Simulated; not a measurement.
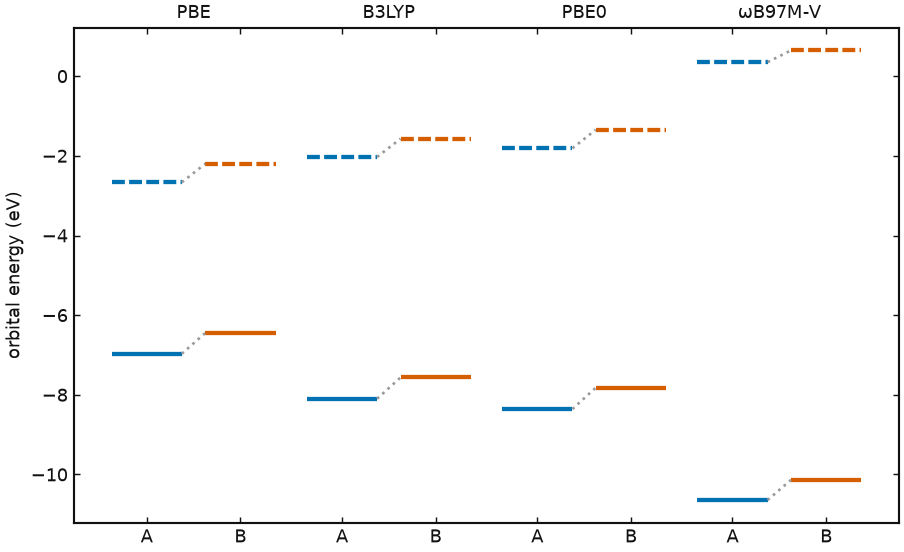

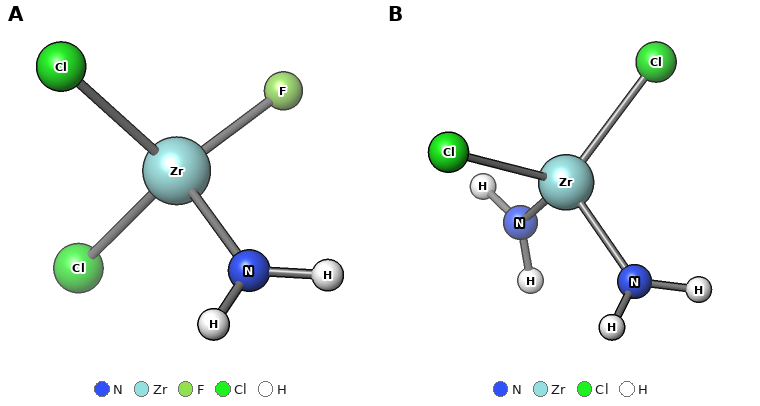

One change: A, ZrNH₂Cl₂F (SMILES [NH2][Zr]([F])([Cl])[Cl]), becomes B, ZrN₂H₄Cl₂ (SMILES [NH2][Zr]([NH2])([Cl])[Cl]). F on Zr is replaced by NH₂. HOMO (solid) and LUMO (dashed) computed in def2-TZVPP at PBE0-D4/def2-TZVP geometries, both minima by their frequencies, gas phase. Empty levels above zero depend strongly on the basis.

Question: What does the change do to HOMO and LUMO?

Answer: PBE: the HOMO rises by 0.52 eV, the LUMO rises by 0.46 eV, and the separation goes from 4.30 to 4.25 eV. B3LYP: the HOMO rises by 0.54 eV, the LUMO rises by 0.46 eV, and the separation goes from 6.07 to 5.99 eV. PBE0: the HOMO rises by 0.54 eV, the LUMO rises by 0.47 eV, and the separation goes from 6.55 to 6.48 eV. ωB97M-V: the HOMO rises by 0.51 eV, the LUMO rises by 0.30 eV, and the separation goes from 11.00 to 10.78 eV.

Question: Do the functionals agree on the effect?

Answer: They agree on the direction for both levels; the HOMO shift lies between 0.51 and 0.54 eV and the LUMO shift between 0.30 and 0.47 eV, while the separations themselves differ by up to 6.7 eV between functionals.

Known limits of this run: core potentials past krypton.
